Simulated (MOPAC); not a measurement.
## Geometry relaxation of CH4ClSi (part 1 of 2)

The run: geometry relaxation of CH4ClSi, multiplicity 2, SMILES C[SiH]Cl. Method and program: PM6, unrestricted (MOPAC 23.2.5).

The atoms were displaced at random from an optimised geometry.

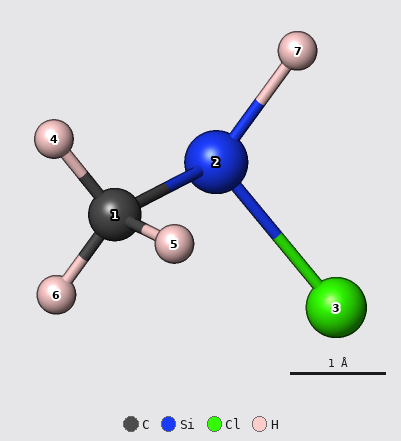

The starting structure (ball-and-stick view, seen at a tilt; atoms are numbered from 1 in the order of the input).

Summary:

| quantity | value |
| --- | --- |
| outcome | converged |
| total energy | −18.534541 hartree |
| dispersion energy | 0.000000 hartree |
| heat of formation | −9.64 kcal/mol |
| basis functions | 26 |
| largest force | 0.001 eV/Å |
| ⟨S²⟩ | 0.753 |
| dipole moment | 2.27 D |
| hardware | 1 thread of Arm Neoverse V2, 24 GiB of memory available, shared host |
| peak memory | 0.089 GiB |

Notes:

MOPAC's energies along a path are heats of formation.

Input file (mol.mop):
```
CYCLES=300 BONDS UHF GNORM=0.02 DOUBLET DISP PRECISE PM6 THREADS=1 AUX(PRECISION=6)
PM6 optimise

C     -0.638599     0.466119    -0.324354
Si     1.003899    -0.393613    -0.096405
Cl     0.686171    -2.296787     0.615543
H     -0.493727     1.472566    -0.660550
H     -1.185705     0.484139     0.620148
H     -1.234196    -0.066122    -1.061285
H      1.860117     0.320530     0.906156
```

Command:
```bash
mopac mol.mop
```

What the program printed:
```
MOPAC v23.2.5
PM6 CALCULATION RESULTS

 *  PM6        - The PM6 Hamiltonian to be used
 *  DOUBLET    - SPIN STATE DEFINED AS A DOUBLET
 *  UHF        - UNRESTRICTED HARTREE-FOCK CALCULATION
 *  PRECISE    - TIGHTER CRITERIA TO BE USED
 *  THREADS=1  - MULTI-THREADING NOT USED
 *  CYCLES=    - DO A MAXIMUM OF 300 STEPS
 *  GNORM      - EXIT WHEN GRADIENT NORM DROPS BELOW 0.020
 *  AUX        - OUTPUT AUXILIARY INFORMATION
 *  DISP       - PRINT DISPERSION AND HYDROGEN BOND ENERGIES
 *  BONDS      - FINAL BOND-ORDER MATRIX TO BE PRINTED
CYCLES=300 BONDS UHF GNORM=0.02 DOUBLET DISP PRECISE PM6 THREADS=1 AUX(PRECISION=6)
 PM6 optimise

   ATOM   CHEMICAL          X               Y               Z
  NUMBER   SYMBOL      (ANGSTROMS)     (ANGSTROMS)     (ANGSTROMS)

     1       C         -0.63859900  *   0.46611900  *  -0.32435400  *
     2      Si          1.00389900  *  -0.39361300  *  -0.09640500  *
     3      Cl          0.68617100  *  -2.29678700  *   0.61554300  *
     4       H         -0.49372700  *   1.47256600  *  -0.66055000  *
     5       H         -1.18570500  *   0.48413900  *   0.62014800  *
     6       H         -1.23419600  *  -0.06612200  *  -1.06128500  *
     7       H          1.86011700  *   0.32053000  *   0.90615600  *

          CARTESIAN COORDINATES

    NO.       ATOM           X           Y           Z

     1         C         -0.6386      0.4661     -0.3244
     2        Si          1.0039     -0.3936     -0.0964
     3        Cl          0.6862     -2.2968      0.6155
     4         H         -0.4937      1.4726     -0.6606
     5         H         -1.1857      0.4841      0.6201
     6         H         -1.2342     -0.0661     -1.0613
     7         H          1.8601      0.3205      0.9062

           Empirical Formula: C H4 Si Cl  =     7 atoms

      MOLECULAR POINT GROUP   :   C1

 DOUBLET STATE CALCULATION

          UHF CALCULATION, NO. OF ALPHA ELECTRONS =   10
                           NO. OF BETA  ELECTRONS =    9

          Geometry optimization using EF

          DIAGONAL MATRIX USED AS START HESSIAN
```

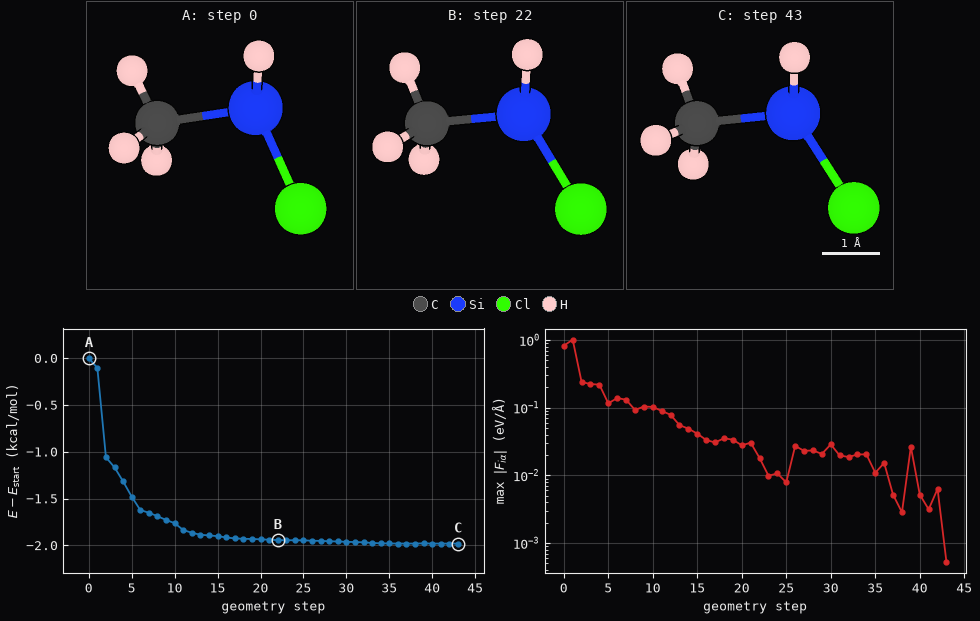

Frames of the relaxation (ball-and-stick view, seen at a tilt) above the curves, on which the letters mark them (steps are counted from 0).

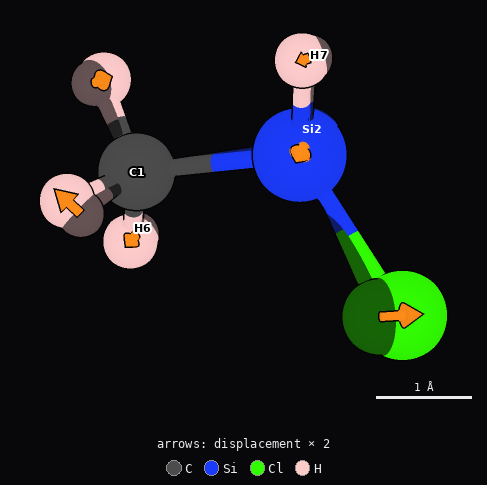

Start (faint) and end (solid) with the displacements as orange arrows, magnified 2 times (ball-and-stick view, seen at a tilt). The two geometries are laid on each other by the best rigid fit. The energy falls by 1.98 kcal/mol in 43 geometry steps. Largest force component: 0.82 eV/Å at the start, 0.00052 eV/Å at the end. Cl3 moves most after the best rigid fit: 0.26 Å. By element the largest moves are Cl 0.26 Å, H 0.20 Å, Si 0.15 Å, C 0.03 Å. Among the contacts that change: C1–H4 1.071 → 1.107 Å, Si2–H7 1.499 → 1.472 Å, C1–Si2 1.868 → 1.848 Å, Si2–Cl3 2.057 → 2.043 Å. Among the angles that change: C1–Si2–Cl3 109.4° → 118.7°, Cl3–Si2–H7 107.3° → 114.2°, Si2–C1–H5 110.0° → 113.4°. (Atoms are counted from 1 in the order of the input.)

```
 CYCLE:     1 TIME:   0.008 TIME LEFT:  2.00D  GRAD.:    40.196 HEAT: -7.663892
 CYCLE:     2 TIME:   0.004 TIME LEFT:  2.00D  GRAD.:    41.425 HEAT: -7.768385
 CYCLE:     3 TIME:   0.004 TIME LEFT:  2.00D  GRAD.:    13.150 HEAT: -8.722923
 CYCLE:     4 TIME:   0.008 TIME LEFT:  2.00D  GRAD.:    10.887 HEAT: -8.830533
 CYCLE:     5 TIME:   0.004 TIME LEFT:  2.00D  GRAD.:     8.497 HEAT: -8.980670
 CYCLE:     6 TIME:   0.004 TIME LEFT:  2.00D  GRAD.:     5.577 HEAT: -9.143626
 CYCLE:     7 TIME:   0.004 TIME LEFT:  2.00D  GRAD.:     6.558 HEAT: -9.286229
 CYCLE:     8 TIME:   0.004 TIME LEFT:  2.00D  GRAD.:     6.226 HEAT: -9.315753
 CYCLE:     9 TIME:   0.004 TIME LEFT:  2.00D  GRAD.:     4.254 HEAT: -9.352192
 CYCLE:    10 TIME:   0.004 TIME LEFT:  2.00D  GRAD.:     4.216 HEAT: -9.392310
 CYCLE:    11 TIME:   0.004 TIME LEFT:  2.00D  GRAD.:     4.436 HEAT: -9.426645
 CYCLE:    12 TIME:   0.004 TIME LEFT:  2.00D  GRAD.:     4.473 HEAT: -9.499853
 CYCLE:    13 TIME:   0.004 TIME LEFT:  2.00D  GRAD.:     3.287 HEAT: -9.529332
 CYCLE:    14 TIME:   0.004 TIME LEFT:  2.00D  GRAD.:     2.545 HEAT: -9.550356
 CYCLE:    15 TIME:   0.004 TIME LEFT:  2.00D  GRAD.:     1.797 HEAT: -9.557730
 CYCLE:    16 TIME:   0.004 TIME LEFT:  2.00D  GRAD.:     1.479 HEAT: -9.565274
 CYCLE:    17 TIME:   0.004 TIME LEFT:  2.00D  GRAD.:     1.683 HEAT: -9.579665
 CYCLE:    18 TIME:   0.004 TIME LEFT:  2.00D  GRAD.:     1.433 HEAT: -9.589435
 CYCLE:    19 TIME:   0.008 TIME LEFT:  2.00D  GRAD.:     1.165 HEAT: -9.593646
 CYCLE:    20 TIME:   0.004 TIME LEFT:  2.00D  GRAD.:     1.102 HEAT: -9.595656
 CYCLE:    21 TIME:   0.000 TIME LEFT:  2.00D  GRAD.:     1.216 HEAT: -9.599124
 CYCLE:    22 TIME:   0.008 TIME LEFT:  2.00D  GRAD.:     1.298 HEAT: -9.603654
 CYCLE:    23 TIME:   0.004 TIME LEFT:  2.00D  GRAD.:     0.815 HEAT: -9.608023
 CYCLE:    24 TIME:   0.004 TIME LEFT:  2.00D  GRAD.:     0.523 HEAT: -9.608925
 CYCLE:    25 TIME:   0.000 TIME LEFT:  2.00D  GRAD.:     0.515 HEAT: -9.609559
 CYCLE:    26 TIME:   0.004 TIME LEFT:  2.00D  GRAD.:     0.449 HEAT: -9.609919
 CYCLE:    27 TIME:   0.004 TIME LEFT:  2.00D  GRAD.:     1.210 HEAT: -9.614784
 CYCLE:    28 TIME:   0.004 TIME LEFT:  2.00D  GRAD.:     0.995 HEAT: -9.615892
 CYCLE:    29 TIME:   0.004 TIME LEFT:  2.00D  GRAD.:     1.115 HEAT: -9.619961
 CYCLE:    30 TIME:   0.008 TIME LEFT:  2.00D  GRAD.:     0.843 HEAT: -9.622347
 CYCLE:    31 TIME:   0.004 TIME LEFT:  2.00D  GRAD.:     1.526 HEAT: -9.626282
 CYCLE:    32 TIME:   0.004 TIME LEFT:  2.00D  GRAD.:     1.015 HEAT: -9.628263
 CYCLE:    33 TIME:   0.004 TIME LEFT:  2.00D  GRAD.:     0.807 HEAT: -9.631487
 CYCLE:    34 TIME:   0.004 TIME LEFT:  2.00D  GRAD.:     0.961 HEAT: -9.638010
 CYCLE:    35 TIME:   0.004 TIME LEFT:  2.00D  GRAD.:     1.066 HEAT: -9.642056
 CYCLE:    36 TIME:   0.004 TIME LEFT:  2.00D  GRAD.:     0.495 HEAT: -9.643603
 CYCLE:    37 TIME:   0.004 TIME LEFT:  2.00D  GRAD.:     0.554 HEAT: -9.644182
 CYCLE:    38 TIME:   0.004 TIME LEFT:  2.00D  GRAD.:     0.195 HEAT: -9.644373
 CYCLE:    39 TIME:   0.004 TIME LEFT:  2.00D  GRAD.:     0.113 HEAT: -9.644457
 CYCLE:    40 TIME:   0.004 TIME LEFT:  2.00D  GRAD.:     0.975 HEAT: -9.642164
 CYCLE:    41 TIME:   0.008 TIME LEFT:  2.00D  GRAD.:     0.203 HEAT: -9.644529
 CYCLE:    42 TIME:   0.000 TIME LEFT:  2.00D  GRAD.:     0.124 HEAT: -9.644548
 CYCLE:    43 TIME:   0.004 TIME LEFT:  2.00D  GRAD.:     0.245 HEAT: -9.644518
 CYCLE:    44 TIME:   0.004 TIME LEFT:  2.00D  GRAD.:     0.019 HEAT: -9.644563

     GRADIENT =  0.01899 IS LESS THAN CUTOFF =  0.02000

 -------------------------------------------------------------------------------
 CYCLES=300 BONDS UHF GNORM=0.02 DOUBLET DISP PRECISE PM6 THREADS=1 AUX(PRECISION=6)
 PM6 optimise

     GEOMETRY OPTIMISED USING EIGENVECTOR FOLLOWING (EF).
     SCF FIELD WAS ACHIEVED

                              PM6 CALCULATION

          FINAL HEAT OF FORMATION =         -9.64456 KCAL/MOL =     -40.35285 KJ/MOL

          TOTAL ENERGY            =     -11630.60026 KCAL/MOL = ELECTRONIC ENERGY + CORE-CORE REPULSION
          ENERGY OF ATOMS         =      11620.95570 KCAL/MOL
                              SUM =         -9.64456 KCAL/MOL
          DISPERSION ENERGY       =          0.00000 KCAL/MOL
                              SUM =         -9.64456 KCAL/MOL = FINAL HEAT OF FORMATION

          TOTAL ENERGY            =       -504.35056 EV
          ELECTRONIC ENERGY       =      -1226.02872 EV
          CORE-CORE REPULSION     =        721.67816 EV
          COSMO AREA              =        111.76 SQUARE ANGSTROMS
          COSMO VOLUME            =        100.37 CUBIC ANGSTROMS

          GRADIENT NORM           =          0.01899          =       0.00718 PER ATOM
          IONIZATION POTENTIAL    =          7.004554 EV
          ALPHA SOMO LUMO (EV)    =         -7.005 -0.673
          BETA  SOMO LUMO (EV)    =        -10.796 -0.911
          NO. OF ALPHA ELECTRONS  =         10
          NO. OF BETA  ELECTRONS  =          9
          MOLECULAR WEIGHT        =         79.5811         POINT GROUP:  C1

          MOLECULAR DIMENSIONS (Angstroms)

            Atom       Atom       Distance
            H     4   Cl     3     4.26184
            H     7    H     6     3.50202
            H     5   Si     2     1.75014

          SCF CALCULATIONS        =         46

          WALL-CLOCK TIME         =      0.191 SECONDS
          COMPUTATION TIME        =      0.153 SECONDS

   ATOM   CHEMICAL          X               Y               Z
  NUMBER   SYMBOL      (ANGSTROMS)     (ANGSTROMS)     (ANGSTROMS)

     1       C         -0.63684340  *   0.52141493  *  -0.34307469  *
     2      Si          0.91582253  *  -0.41790110  *   0.00798251  *
     3      Cl          0.77246600  *  -2.37499353  *   0.57639349  *
     4       H         -0.39375125  *   1.45377975  *  -0.88776050  *
     5       H         -1.18746899  *   0.81261257  *   0.56587997  *
     6       H         -1.34010838  *  -0.04478666  *  -0.97607998  *
     7       H          1.81488849  *   0.39066462  *   0.84820798  *

                             CARTESIAN COORDINATES

   1    C       -0.636843400     0.521414931    -0.343074693
   2   Si        0.915822529    -0.417901101     0.007982511
   3   Cl        0.772465999    -2.374993527     0.576393489
   4    H       -0.393751248     1.453779745    -0.887760498
   5    H       -1.187468987     0.812612567     0.565879969
   6    H       -1.340108385    -0.044786659    -0.976079980
   7    H        1.814888494     0.390664622     0.848207984

           Empirical Formula: C H4 Si Cl  =     7 atoms

      MOLECULAR POINT GROUP   :   C1

          ALPHA EIGENVALUES
 -26.29170 -25.10509 -17.24118 -14.29311 -14.12219 -12.69506 -12.05607 -11.76011
 -11.04338  -7.00455  -0.67284   0.39909   1.15031   1.58178   1.66974   2.30743
   3.52033   4.29729   5.49153   5.57178   6.70890  89.43406  89.52665  89.54999
  89.87070  89.87143

           BETA EIGENVALUES
 -25.80689 -25.02273 -16.86036 -14.21576 -14.05341 -12.36971 -11.91810 -11.61313
 -10.79609  -0.91078  -0.27258   0.65557   1.32171   1.68908   1.84611   2.45865
   3.73800   4.59668   5.51602   5.58960   6.72894  89.52767  89.60675  89.67050
  89.96284  89.96645

              NET ATOMIC CHARGES AND DIPOLE CONTRIBUTIONS
```
